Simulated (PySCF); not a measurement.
## Electronic structure of C3H4N2O (SMILES N#CCC(N)=O) in real space

```xyz
10

N     2.4630   -0.7157    0.0073
C     1.3223   -0.9100   -0.0336
C    -0.1192   -1.0743   -0.0867
C    -0.9430    0.2245   -0.1055
N    -0.2403    1.3752   -0.0483
O    -2.1483    0.1571   -0.1631
H    -0.4637   -1.6618    0.7780
H    -0.4006   -1.6457   -0.9845
H     0.7705    1.3944   -0.0252
H    -0.7529    2.2468   -0.0734
```

Geometry: PBE0-D3(BJ)/def2-SVP.

Level of theory: PySCF, B3LYP/def2-SVPD, SCF density, gas phase.

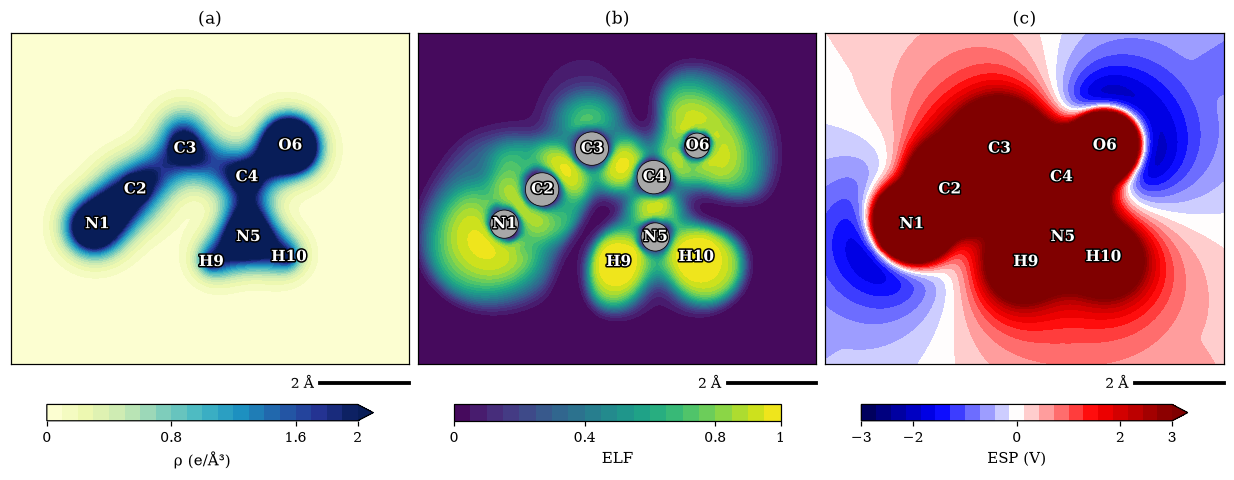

Figure 1. (a) total electron density; (b) electron localisation function; (c) electrostatic potential on the plane of atoms N5, C4 and O6. Grey discs cover the atomic cores in the ELF map.

Question: Interpret the plot.

Answer: Atoms in the plane: N, C, O and H.
C–N (1.16 Å): ρ at the midpoint is about 3.5 e/Å³; the ELF peaks at about 0.90 between the atoms; a multiple bond.
C–O (1.21 Å): ρ is about 3.3 e/Å³ halfway; the ELF peaks at about 0.90 between the atoms; a multiple bond.
C–C (1.45 Å): ρ at the midpoint is about 1.8 e/Å³; the ELF peaks at about 0.95 between the atoms: localised, covalent bonding.
N–H (1.01 Å): the density is about 2.9 e/Å³ at the midpoint; the ELF climbs to about 1 towards the hydrogen, as it does in any bond to H (a covalent bond by its length).
C–C (1.54 Å): the density is about 1.6 e/Å³ at the midpoint; the ELF peaks at about 0.95 between the atoms; localised, covalent bonding.
The ELF also peaks beside N1 and O6, away from the bonds: lone-pair regions.
In this plane, outside the dense part of the molecule, the potential is most negative (−1.9 V) near O6.

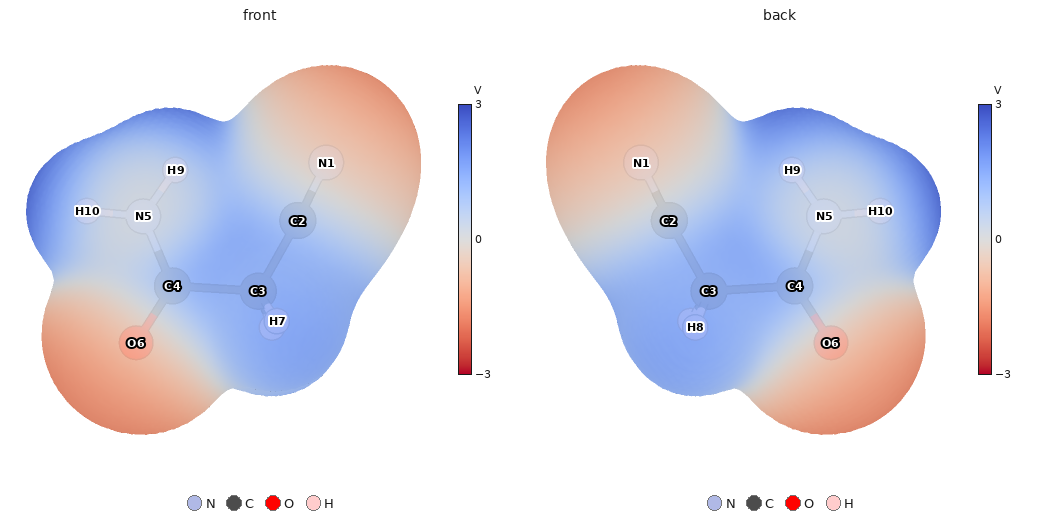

Figure 2. The molecular electrostatic potential painted on the density surface at 0.002 e/bohr³, seen from the front and from behind; the colour scale runs from red (negative) to blue (positive).

Question: Describe the electrostatic potential map.

Answer: The most negative region (about −1.6 V, or −37 kcal/mol for a unit charge) lies over O6, the most positive (about +2.4 V, or +55 kcal/mol for a unit charge) over H10. O6 is a likely acceptor of a hydrogen bond.

Question: How polar is the molecule by this calculation?

Answer: Its dipole moment is 0.81 D.

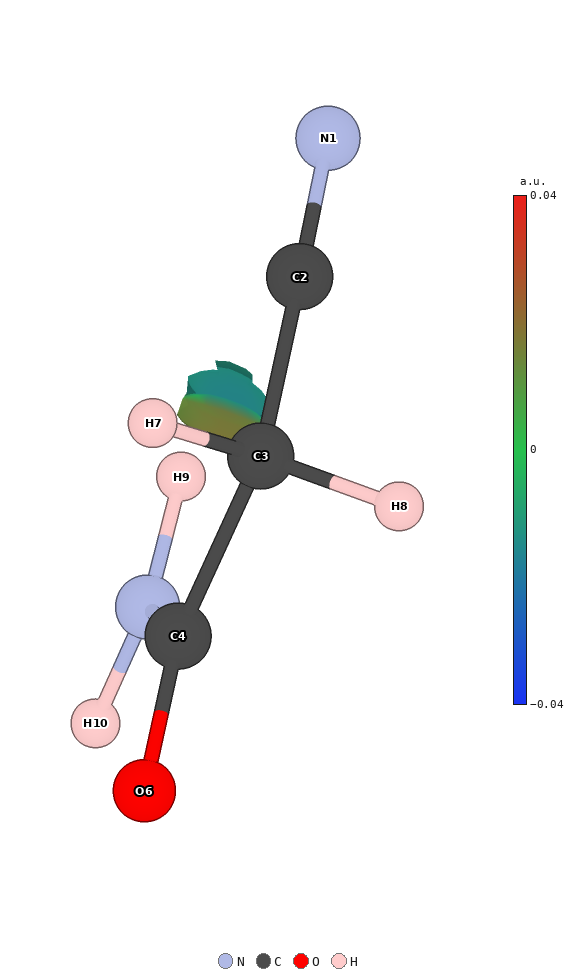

Figure 3. Non-covalent interaction (NCI) plot: the surface where the reduced density gradient is 0.4, for densities under 0.05 a.u., coloured by sign(λ₂)ρ; seen at an oblique angle.

Question: What holds or crowds the atoms apart from the covalent bonds?

Answer: Between H9 and N5 on one side and C2 and C3 on the other: a weak contact, attractive (blue-green) on one side and crowded (olive to red) on the other.

Cost: the TDDFT B3LYP/def2-SVPD run behind this (10 atoms in its input) took 45 s (wall time) on one thread (processor not recorded).
